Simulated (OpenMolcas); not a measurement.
# Si2NH5F (SMILES N[Si](F)[SiH3]): a chain of runs, part 2 of 4

OpenMolcas 26.06. The steps go on from the part before.

### 4 An energy scan at CASPT2(3,3)/ANO-RCC-VDZP (DKH2, RICD fitting, ipea shift 0.25 Eh, pt2 variant SS) (run 3)

Contents of step3.input:

```
>>> COPY $CurrDir/step2.RasOrb $Project.RasOrb
>>> ForEach K in (1, 2, 3, 4, 5, 6, 7, 8, 9)
&GATEWAY
Coord = $CurrDir/point$K.xyz
Basis = ANO-RCC-VDZP
Group = NoSym
RICD
&SEWARD
&RASSCF
FileOrb = $Project.RasOrb
Spin = 2
Nactel = 3 0 0
Inactive = 23
Ras2 = 3
OrbListing = Nothing
&CASPT2
Imaginary = 0.2
Frozen = 12
>>> EndDo
```

Started as:

```console
export MOLCAS_MEM=1860
pymolcas step3.input > step3.log
```

The program printed:

```text
--- Start Module: gateway ---

                                              &GATEWAY

                       available to each process: 1.9 GB of memory, 1 thread

++    Symmetry information:
      ---------------------

                    Character Table for C1

                             E
                    a        1  x, y, xy, Rz, z, xz, Ry, yz, Rx, I
--

++    Basis set information:
      ----------------------

      Basis set label: N.ANO-RCC...3S2P1D.

      Electronic valence basis set:
      ------------------
      Associated Effective Charge   7.000000 au
      Associated Actual Charge      7.000000 au
      Nuclear Model: Point charge

      Shell  nPrim  nBasis  Cartesian Spherical Contaminant
         s      14       3        X
         p       9       2        X
         d       4       1                 X

      Basis set label: SI.ANO-RCC...4S3P1D.

      Electronic valence basis set:
      ------------------
      Associated Effective Charge  14.000000 au
      Associated Actual Charge     14.000000 au
      Nuclear Model: Point charge

      Shell  nPrim  nBasis  Cartesian Spherical Contaminant
         s      17       4        X
         p      12       3        X
         d       5       1                 X

      Basis set label: F.ANO-RCC...3S2P1D.

      Electronic valence basis set:
      ------------------
      Associated Effective Charge   9.000000 au
      Associated Actual Charge      9.000000 au
      Nuclear Model: Point charge

      Shell  nPrim  nBasis  Cartesian Spherical Contaminant
         s      14       3        X
         p       9       2        X
         d       4       1                 X

      Basis set label: SI.ANO-RCC...4S3P1D.

      Electronic valence basis set:
      ------------------
      Associated Effective Charge  14.000000 au
      Associated Actual Charge     14.000000 au
      Nuclear Model: Point charge

      Shell  nPrim  nBasis  Cartesian Spherical Contaminant
         s      17       4        X
         p      12       3        X
         d       5       1                 X

      Basis set label: H.ANO-RCC...2S1P.

      Electronic valence basis set:
      ------------------
      Associated Effective Charge   1.000000 au
      Associated Actual Charge      1.000000 au
      Nuclear Model: Point charge

      Shell  nPrim  nBasis  Cartesian Spherical Contaminant
         s       8       2        X
         p       4       1        X
--

++    Molecular structure info:
      -------------------------

                    ************************************************
                    **** Cartesian Coordinates / bohr, angstrom ****
                    ************************************************

     Center  Label                x              y              z                     x              y              z
        1      N1              -1.529981       2.488348      -0.999108             -0.809631       1.316777      -0.528705
        2      SI2             -1.286017      -0.715305      -0.799742             -0.680531      -0.378523      -0.423205
        3      F3              -0.620078      -2.016003      -3.481452             -0.328131      -1.066823      -1.842305
[... 5 lines of this table left out ...]
        9      H9               0.595264      -1.124009       4.413644              0.315000      -0.594800       2.335600

                    ***************************************
                    *    InterNuclear Distances / bohr    *
                    ***************************************

               1 N1            2 SI2           3 F3            4 SI4           5 H5            6 H6
    1 N1       0.000000
    2 SI2      3.219108        0.000000
    3 F3       5.222943        3.053991        0.000000
    4 SI4      5.900929        3.989213        5.752025        0.000000
[... 4 lines of this table left out ...]
    9 H9       6.845705        5.557486        8.037739        2.808873        8.509287        7.038163

               7 H7            8 H8            9 H9
    7 H7       0.000000
    8 H8       4.578874        0.000000
    9 H9       4.579378        4.568138        0.000000

                    *******************************************
                    *    InterNuclear Distances / angstrom    *
                    *******************************************

               1 N1            2 SI2           3 F3            4 SI4           5 H5            6 H6
    1 N1       0.000000
    2 SI2      1.703479        0.000000
    3 F3       2.763863        1.616103        0.000000
    4 SI4      3.122637        2.111000        3.043840        0.000000
[... 4 lines of this table left out ...]
    9 H9       3.622591        2.940895        4.253388        1.486392        4.502921        3.724435

               7 H7            8 H8            9 H9
    7 H7       0.000000
    8 H8       2.423036        0.000000
    9 H9       2.423302        2.417354        0.000000

                    **************************************
                    *    Valence Bond Angles / degree    *
                    **************************************
                          Atom centers                 Phi
                      5 H5       1 N1       6 H6       112.13
                      7 H7       4 SI4      8 H8       108.92
                      7 H7       4 SI4      9 H9       109.26
                      8 H8       4 SI4      9 H9       108.50
--

            Nuclear Potential Energy            222.87543391 au

--- Stop Module: gateway /rc=_RC_ALL_IS_WELL_ ---

--- Start Module: seward ---

                                              &SEWARD

[... 133 lines left out ...]
      Convergence after 27 iterations
[... 12 lines left out ...]
      conf/sym  111     Coeff  Weight
[... 14 lines left out ...]
      RASSCF energy for state  1                   -736.10395207
[... 42 lines left out ...]
      Dipole Moment (debye):
[... 127 lines left out ...]
      Imaginary shift                            0.20
[... 49 lines left out ...]
      Total energy:            -736.6530170784
[... 302 lines left out ...]
                                         RASSCF iterations: Energy and convergence statistics
[... 21 lines left out ...]
      energy=    -736.123371
[... 11 lines left out ...]
++    Final optimization conditions:
[... 17 lines left out ...]
      Von Neumann Entropy (Root   1) =  0.56397
[... 114 lines left out ...]
 ###    WARNING: User changed nr of frozen orbitals.                         ###
[... 88 lines left out ...]
      Reference energy:        -736.1233707045
[... 238 lines left out ...]
      Nuclear repulsion energy =  207.34043104
[... 88 lines left out ...]
      printout of CI-coefficients larger than  0.05 for root  1
[... 9 lines left out ...]
      *                                                    Final results                                                     *
[... 19 lines left out ...]
::    RASSCF root number  1 Total energy:   -736.11912837
[... 104 lines left out ...]
      Spin density orbitals for root   1 are written to the SPDORB.1 file
[... 97 lines left out ...]
  FINAL CASPT2 RESULT:
[... 27 lines left out ...]
::    CASPT2 Root  1     Total energy:   -736.66299723
[... 299 lines left out ...]
      Note: transformation to natural orbitals
[... 11 lines left out ...]
      Natural orbitals and occupation numbers for root  1
[... 20 lines left out ...]
      Final state energy(ies):
[... 106 lines left out ...]
      Natural orbitals for root   1 are written to the RASORB.1 file
[... 72 lines left out ...]
 Compute H0 matrices for state    1
[... 33 lines left out ...]
      Reference weight:           0.84876
[... 311 lines left out ...]
      Convergence after 13 iterations
[... 12 lines left out ...]
      conf/sym  111     Coeff  Weight
[... 16 lines left out ...]
      RASSCF energy for state  1                   -736.07315902
[... 42 lines left out ...]
      Dipole Moment (debye):
[... 127 lines left out ...]
      Imaginary shift                            0.20
[... 49 lines left out ...]
      Total energy:            -736.6139377898
[... 305 lines left out ...]
                                         RASSCF iterations: Energy and convergence statistics
[... 21 lines left out ...]
      energy=    -736.068612
[... 12 lines left out ...]
++    Final optimization conditions:
[... 17 lines left out ...]
      Von Neumann Entropy (Root   1) =  0.80369
[... 115 lines left out ...]
 ###    WARNING: User changed nr of frozen orbitals.                         ###
[... 87 lines left out ...]
      Reference energy:        -736.0686120934
[... 242 lines left out ...]
      Nuclear repulsion energy =  171.21392678
[... 88 lines left out ...]
      printout of CI-coefficients larger than  0.05 for root  1
[... 9 lines left out ...]
      *                                                    Final results                                                     *
[... 19 lines left out ...]
::    RASSCF root number  1 Total energy:   -736.06982097
[... 104 lines left out ...]
      Spin density orbitals for root   1 are written to the SPDORB.1 file
[... 97 lines left out ...]
  FINAL CASPT2 RESULT:
[... 29 lines left out ...]
::    CASPT2 Root  1     Total energy:   -736.60506450
[... 299 lines left out ...]
      Note: transformation to natural orbitals
[... 8 lines left out ...]
      Natural orbitals and occupation numbers for root  1
[... 20 lines left out ...]
      Final state energy(ies):
[... 106 lines left out ...]
      Natural orbitals for root   1 are written to the RASORB.1 file
[... 72 lines left out ...]
 Compute H0 matrices for state    1
[... 33 lines left out ...]
      Reference weight:           0.85183
[... 315 lines left out ...]
      Convergence after  7 iterations
[... 12 lines left out ...]
      conf/sym  111     Coeff  Weight
[... 14 lines left out ...]
      RASSCF energy for state  1                   -736.07020434
[... 42 lines left out ...]
      Dipole Moment (debye):
[... 57 lines left out ...]
      NBO located      1.000 non-bonded electrons on atom SI2
      NBO located      0.999 non-bonded electrons on atom SI2
      NBO located      0.998 non-bonded electrons on atom SI2
      NBO located      1.000 non-bonded electrons on atom F3
      NBO located      1.002 non-bonded electrons on atom F3
      NBO located      1.003 non-bonded electrons on atom SI4
      NBO located      0.999 non-bonded electrons on atom SI4
      NBO located      1.000 non-bonded electrons on atom SI4
      NBO located      1.000 non-bonded electrons on atom SI4
      NBO located      1.000 non-bonded electrons on atom SI4
      The remaining   12.413 electrons are to be considered as diffuse
--

--

      Average orbitals are written to the RASORB file
      Natural orbitals for root   1 are written to the RASORB.1 file
      Spin density orbitals for root   1 are written to the SPDORB.1 file

--- Stop Module: rasscf /rc=_RC_ALL_IS_WELL_ ---
--- Module rasscf spent 1 second ---

--- Start Module: caspt2 ---

                                              &CASPT2

                       available to each process: 1.9 GB of memory, 1 thread

 ###############################################################################
 ###    WARNING: User changed nr of frozen orbitals.                         ###
 ###############################################################################

++    Wave function specifications:
      -----------------------------

      Number of closed shell electrons          22
      Number of electrons in active shells       3
      Max number of holes in RAS1 space          0
      Max number of electrons in RAS3 space      0
      Number of inactive orbitals               11
      Number of active orbitals                  3
      Number of secondary orbitals              63
      Spin quantum number                      0.5
      State symmetry                             1
      Number of CSFs                             8
      Number of CASSCF root(s) available         1
      CASPT2 state passed to geometry opt.       1
      A file JOBMIX will be created
      This is a CASSCF or RASSCF reference function
--

++    Orbital specifications:
      -----------------------

      Symmetry species                           1
                                                 a
      Frozen orbitals                           12
      Inactive orbitals                         11
      Active orbitals                            3
      Secondary orbitals                        63
      Deleted orbitals                           0
      Number of basis functions                 89
--

++    CASPT2 specifications:
      ----------------------

      Type of calculation                        SS-CASPT2
      Fock operator                              state-specific
      IPEA shift                                 0.25
      Real shift                                 0.00
      Imaginary shift                            0.20
      The input orbitals will be transformed to quasi-canonical
--

--------------------------------------------------------------------------------
 Estimated memory requirements:
  POLY3 :                   250248
  RHS:                      539828
  SIGMA :                   516112
  PRPCTL:                        0
 Available workspace:    232485122

++ CASPT2 computation for group   1

********************************************************************************
 Multi-State initialization phase begins for group   1
--------------------------------------------------------------------------------
********************************************************************************
 Compute H0 matrices for state    1
--------------------------------------------------------------------------------
--------------------------------------------------------------------------------
 H0 matrices have been computed.

********************************************************************************
  CASPT2 EQUATION SOLUTION
--------------------------------------------------------------------------------

  Total nr of CASPT2 parameters:
   Before reduction:      427305
   After  reduction:      416262

 Variance of |WF0>:       2.0415463909

 The contributions to the second order correlation energy in atomic units.
-----------------------------------------------------------------------------------------------------------------------------
  IT.      VJTU        VJTI        ATVX        AIVX        VJAI        BVAT        BJAT        BJAI        TOTAL       RNORM
-----------------------------------------------------------------------------------------------------------------------------
   1    -0.000001   -0.000206   -0.000005   -0.005398   -0.014418   -0.008837   -0.035750   -0.466544   -0.531159    0.002769
   2    -0.000001   -0.000212   -0.000005   -0.005449   -0.014479   -0.008909   -0.035793   -0.466673   -0.531519    0.000405
   3    -0.000001   -0.000213   -0.000005   -0.005449   -0.014478   -0.008911   -0.035786   -0.466666   -0.531508    0.000087
   4    -0.000001   -0.000213   -0.000005   -0.005448   -0.014477   -0.008909   -0.035785   -0.466663   -0.531500    0.000014
   5    -0.000001   -0.000213   -0.000005   -0.005448   -0.014477   -0.008909   -0.035785   -0.466663   -0.531501    0.000002
-----------------------------------------------------------------------------------------------------------------------------

  FINAL CASPT2 RESULT:

      Reference energy:        -736.0702043420
      E2 (Non-variational):      -0.5315010590
      Shift correction:          -0.0027971441
      E2 (Variational):          -0.5342982031
      Total energy:            -736.6045025451
      Residual norm:              0.0000002615
      Reference weight:           0.85187

      Contributions to the CASPT2 correlation energy
      Active & Virtual Only:         -0.0089142029
      One Inactive Excited:          -0.0412344448
      Two Inactive Excited:          -0.4813524113

++ Denominators, etc.
--------------------------------------------------------------------------------------------------------------
 Report on small energy denominators, large coefficients, and large energy contributions.
CASE  SYMM ACTIVE-MIX  NON-ACTIVE INDICES          DENOMINATOR     RHS VALUE       COEFFICIENT     CONTRIBUTION
ATVX     1  Mu1.0001  Se1.027                       0.26867480     -0.00000250     -0.00005315      0.00000000
ATVX     1  Mu1.0001  Se1.028                       0.28720937      0.00000217      0.00023184      0.00000000
AIVX     1  Mu1.0004  In1.016 Se1.036               1.37612231      0.03931900     -0.02815101     -0.00110687
BVATP    1  Mu1.0002  Se1.032 Se1.032               1.13279803     -0.03149642      0.02679723     -0.00084402
BJAIP    1  Se1.054 In1.017 Se1.054 In1.017         2.98729678      0.08481665     -0.02828704     -0.00239921
BJAIM    1  Se1.054 In1.017 Se1.054 In1.023         2.84937795      0.07385124     -0.02583023     -0.00190759
--

   (Skipping property calculation,
    use PROP keyword to activate)
--

  Total CASPT2 energies:
::    CASPT2 Root  1     Total energy:   -736.60450255

  A NEW JOBIPH FILE NAMED 'JOBMIX' IS PREPARED.
********************************************************************************
--- Stop Module: caspt2 /rc=_RC_ALL_IS_WELL_ ---

>>> END FOREACH

.##################.
.# Happy landing! #.
.##################.

    Timing: Wall=50.25 User=45.71 System=4.23
```

Wall time 51 s (1 thread of Intel Xeon 6975P-C (Granite Rapids), shared host); peak memory 0.083 GiB.

The scan, from its lowest point:

```tsv
Si4–Si2 (Å)	energy (kJ/mol)
2.111	42.9
2.346	0.0
2.580	16.7
2.932	77.8
3.401	145.5
3.988	166.9
4.692	168.8
5.630	169.7
7.038	170.3
```

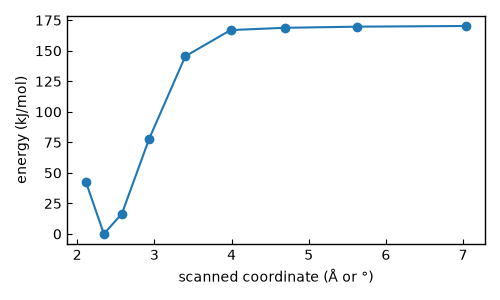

Energy along the scan.

(Continued in part 3 of 4.)
